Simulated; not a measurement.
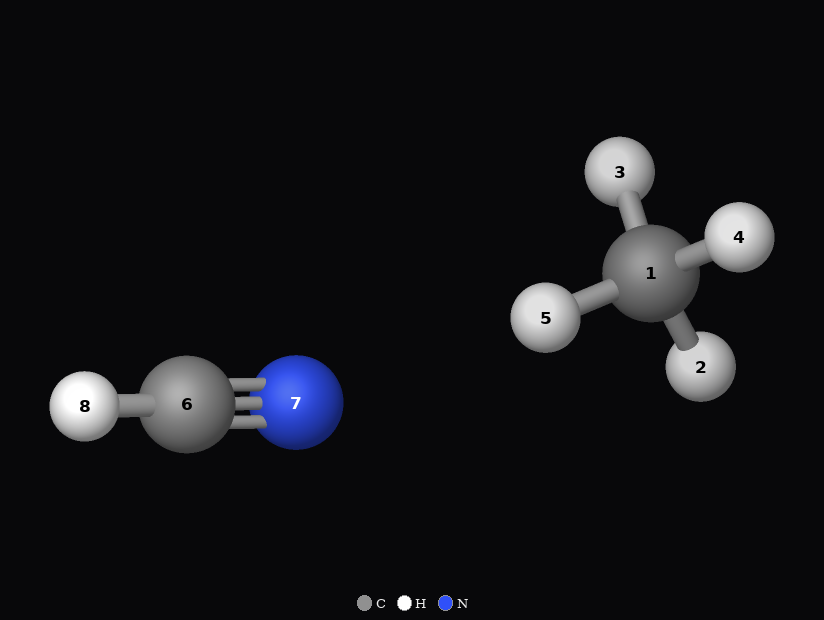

Computed geometry: PBE-D4/def2-SVP optimisation. No frequency run is at hand to confirm it as a minimum.

What are the angles H2–C1–H3, H2–C1–H5, H3–C1–H4, H3–C1–H5, N7–C6–H8?

| angle | degrees |
| --- | --- |
| H2–C1–H3 | 109.2 |
| H2–C1–H5 | 109.7 |
| H3–C1–H4 | 109.2 |
| H3–C1–H5 | 109.7 |
| N7–C6–H8 | 180.0 |

The run behind this (8 atoms in its input) took 20 s (wall time) on 2 threads of Arm Neoverse V1. The host was shared, and the program was a development build.
